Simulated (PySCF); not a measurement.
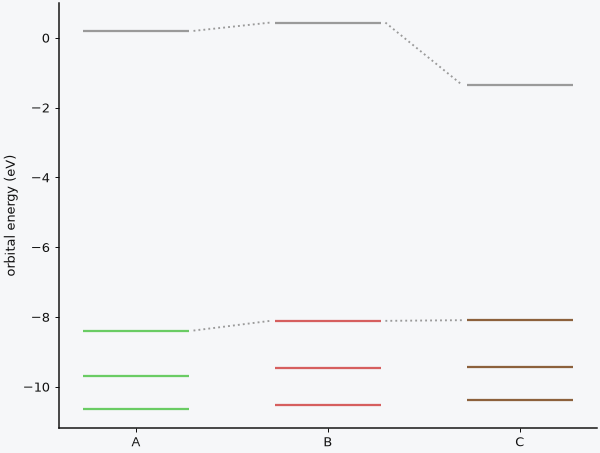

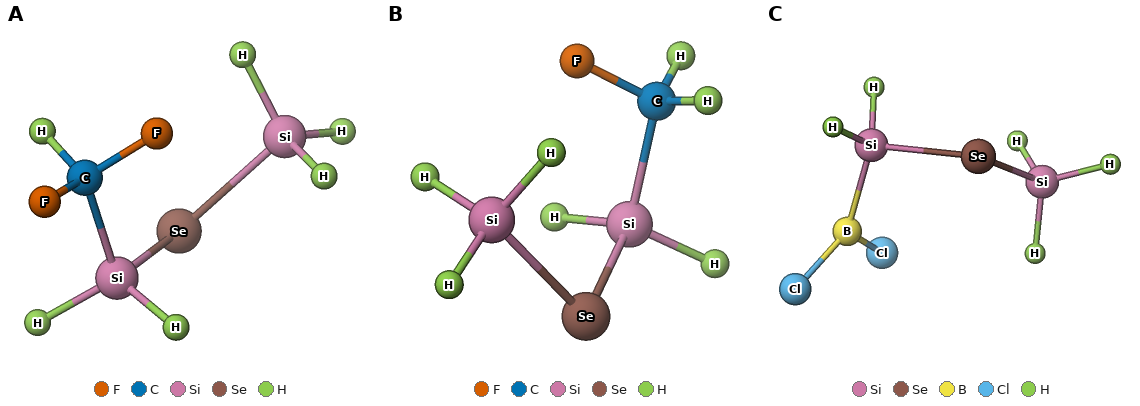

Related molecules: A is CH₆F₂SeSi₂, SMILES FC(F)[SiH2][Se][SiH3]; B is CH₇FSeSi₂, SMILES FC[SiH2][Se][SiH3]; C is BSi₂H₅SeCl₂, SMILES [SiH3][Se][SiH2]B(Cl)Cl. Frontier orbital energies, CAM-B3LYP/def2-SVPD with PySCF, at a GFN2-xTB geometry (no frequency check); drawn are at most three filled levels and, in grey, the LUMO with any level within 0.03 eV of it; dotted lines join the HOMOs and the LUMOs.

Q: What does the change do to the frontier levels?

A: From A to B the HOMO rises by 0.28 eV and the LUMO rises by 0.24 eV, so the separation goes from 8.59 to 8.55 eV. From A to C the HOMO rises by 0.30 eV and the LUMO falls by 1.55 eV, so the separation goes from 8.59 to 6.74 eV.

Caveats, for all or some of the runs: empty levels above zero depend strongly on the basis; one conformer of a flexible molecule; spin-orbit coupling is left out, and with Se it can shift these levels and split any degenerate set; the tight-binding geometry is rougher than a DFT one and adds to the error.

Timing: 3 timed runs behind this (TDDFT CAM-B3LYP/def2-SVPD; inputs of 11 to 12 atoms) took 63 to 91 s of wall time each, on one thread of Arm Neoverse N1. The hosts were shared, so the times are rough.
